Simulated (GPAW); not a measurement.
# Charge redistribution in SrCoO₃

SrCoO₃, cubic, space group Pm3̄m (No. 221), with a = 3.838 Å. Plotted is the PBE density from GPAW (a 550 eV cutoff and 5 × 5 × 5 k-points) minus the superposed densities of free spherical atoms, in a plane that holds the shortest Co–O distance. The geometry is the one relaxed with PBE. The run is spin-polarised and started ferromagnetic. Red marks more electrons than in the free atoms, blue fewer; grey discs hide the 0.65 Å about each nucleus in or near the plane.

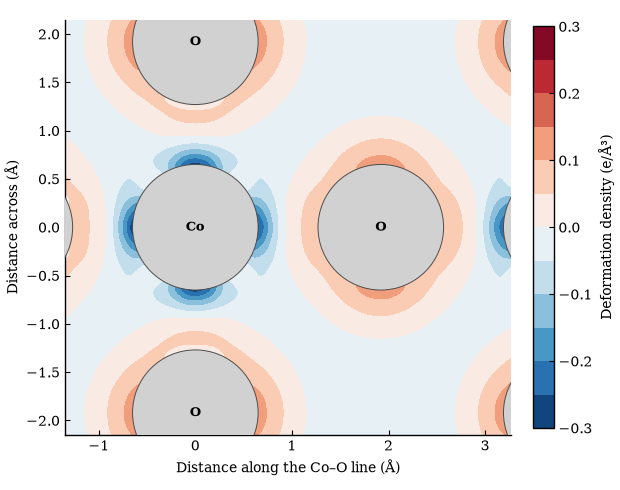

Co and O are 1.92 Å apart. Halfway between them the deformation density is 0.027 e/Å³. Summed over the region nearest to each atom, the charges are O −0.18 e, Sr +0.22 e and Co +0.32 e (positive: electrons lost). Charges counted in this way are much smaller than oxidation numbers.

Unless a measurement is named, the values are calculated.

Measured cost: 12 s on 4 MPI ranks of Arm Neoverse V1, shared host (GPAW, SCF and density, PBE, spin-polarised, SrCoO3, 5 atoms, k-mesh 5×5×5, cutoff 550 eV).
